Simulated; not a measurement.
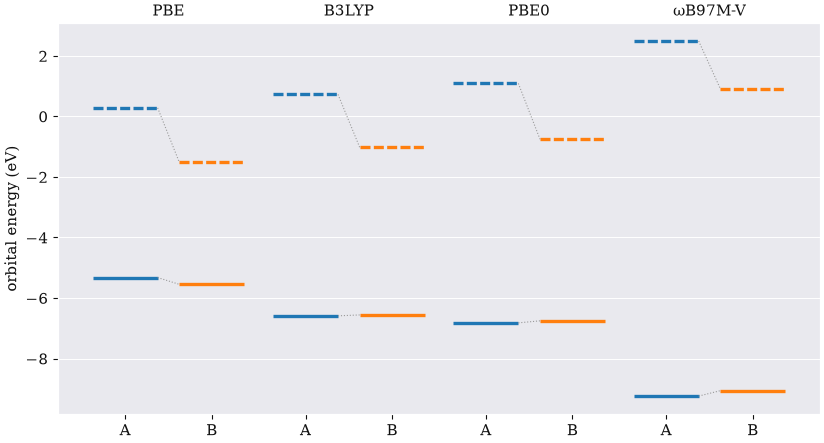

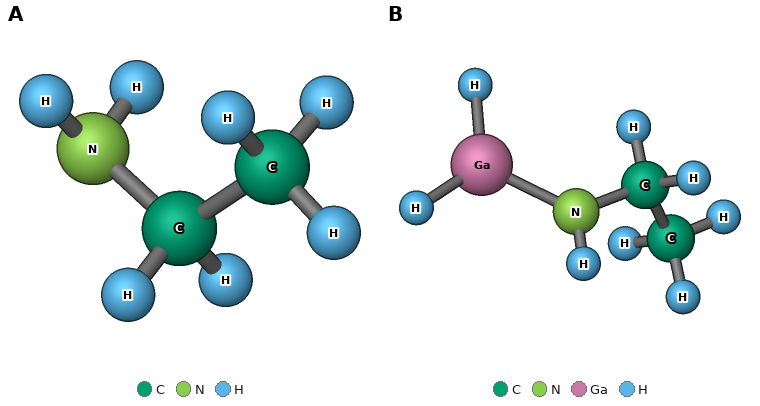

One change: A, C₂H₇N (SMILES CCN), becomes B, C₂H₈GaN (SMILES CC[NH][GaH2]). H on N is replaced by GaH₂. HOMO (solid) and LUMO (dashed) computed in def2-TZVPP at PBE0-D4/def2-TZVP geometries, both minima by their frequencies, gas phase. Empty levels above zero depend strongly on the basis.

### What does the change do to HOMO and LUMO?

PBE: the HOMO falls by 0.22 eV, the LUMO falls by 1.80 eV, and the separation goes from 5.61 to 4.03 eV. B3LYP: the HOMO rises by 0.03 eV, the LUMO falls by 1.74 eV, and the separation goes from 7.32 to 5.54 eV. PBE0: the HOMO rises by 0.07 eV, the LUMO falls by 1.84 eV, and the separation goes from 7.91 to 6.00 eV. ωB97M-V: the HOMO rises by 0.18 eV, the LUMO falls by 1.57 eV, and the separation goes from 11.73 to 9.98 eV.

### Do the functionals agree on the effect?

Not on every direction; the HOMO shift lies between −0.22 and 0.18 eV and the LUMO shift between −1.84 and −1.57 eV, while the separations themselves differ by up to 6.1 eV between functionals.

Note: one conformer of each flexible molecule.
